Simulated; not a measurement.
**SiH4···H2O: density, localisation and related maps**

Input

```
crystal:
  periodic: [false, false, false]
  atoms:
    - { symbol: Si, position_ang: [0.289326, 0.058255, -0.108311] }
    - { symbol: H, position_ang: [0.157443, -0.018244, 1.36155] }
    - { symbol: H, position_ang: [1.762206, -0.006166, -0.423038] }
    - { symbol: H, position_ang: [-0.262687, 1.349619, -0.624281] }
    - { symbol: H, position_ang: [-0.372101, -1.125561, -0.750008] }
    - { symbol: O, position_ang: [-2.400782, 0.052273, 0.939187] }
    - { symbol: H, position_ang: [-2.746301, -0.841612, 0.758744] }
    - { symbol: H, position_ang: [-1.689304, -0.098263, 1.609957] }
basis:
  gaussian: { orbitals: def2-SVPD }
hamiltonian:
  xc: revpbe
  dispersion: d4
relax:
  f_tol: 0.03
  max_steps: 50
output:
  orbitals: {}
```

Run with:

```sh
dft run input.yaml --threads 2 --pin off --max-ram 3072MiB --backend cpu --events-out ev --progress --plain --runs-dir out
```

The fields are those of the run's last geometry, not of the input's.

All numbers below come from an electronic-structure code, RKS revPBE-D4/def2-SVPD.

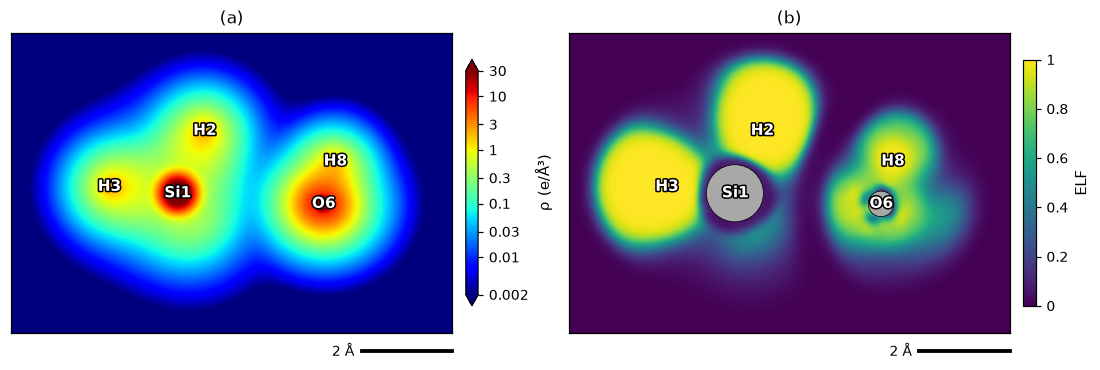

Figure 1. (a) total electron density; (b) electron localisation function on the plane of atoms H2, Si1 and H3. Grey discs cover the atomic cores in the ELF map.

**Read the bonding off the picture.**

Atoms in the plane: Si, H and O. Si1···O6 (3.23 Å): the density falls to about 0.05 e/Å³ on the way; the ELF dips to about 0.05 between them (a weak contact between the two molecules). O–H (0.97 Å): ρ at the midpoint is about 3.6 e/Å³; the ELF climbs to about 1 towards the hydrogen, as it does in any bond to H: an ordinary covalent bond to hydrogen. Si–H (1.50 Å): ρ at the midpoint is about 0.74 e/Å³; the ELF climbs to about 1 towards the hydrogen. The ELF also peaks beside O6, away from the bonds: lone-pair regions.

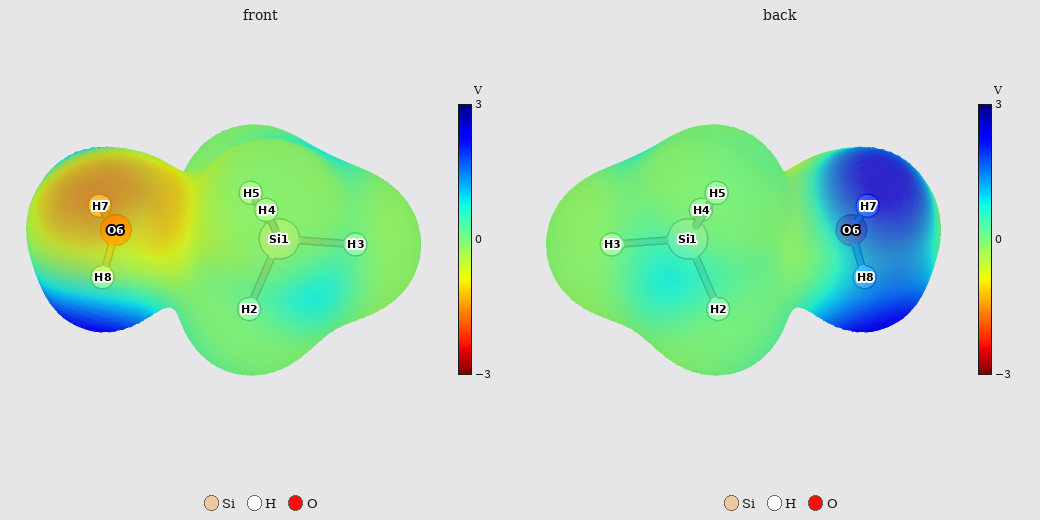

Figure 2. The electrostatic potential painted on the density surface at 0.002 e/bohr³, seen from the front and from behind; red is negative and blue positive.

**Describe the electrostatic potential map.**

The most negative region (about −1.4 V, or −32 kcal/mol for a unit charge) lies over O6, the most positive (about +2.3 V, or +53 kcal/mol for a unit charge) over H7 and H8. O6 is a likely acceptor of a hydrogen bond.

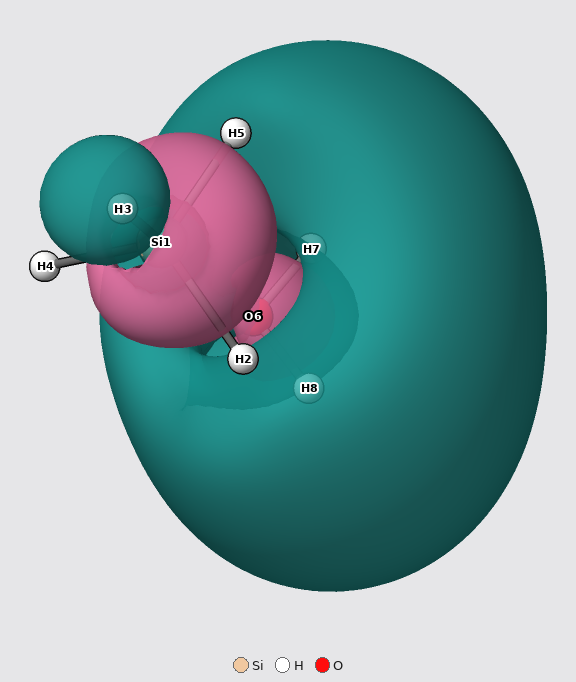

Figure 3. The LUMO at ±0.06 Å⁻³ᐟ² (teal and pink are the two phases), seen at an oblique angle.

**Where does this orbital lie, and at what energy?**

By Hirshfeld shares it lies mainly on H7 (about 30 %), H8 (about 30 %), O6 (about 15 %) and Si1 (about 10 %). Its energy is −0.72 eV.

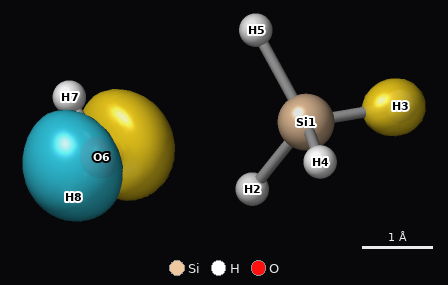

Figure 4. The HOMO at ±0.2 Å⁻³ᐟ² (yellow and cyan are the two phases), seen at a tilt.

**Where does this orbital lie, and at what energy?**

By Hirshfeld shares it lies mainly on O6 (about 75 %); largely a lone pair of O6. Its energy is −7.30 eV.

The revPBE-D4/def2-SVPD relaxation behind this (8 atoms in its input) took 13 s (wall time) on 2 threads of Arm Neoverse V2, with a peak memory of 0.14 GiB. The host was shared with other jobs. The program was a development build.
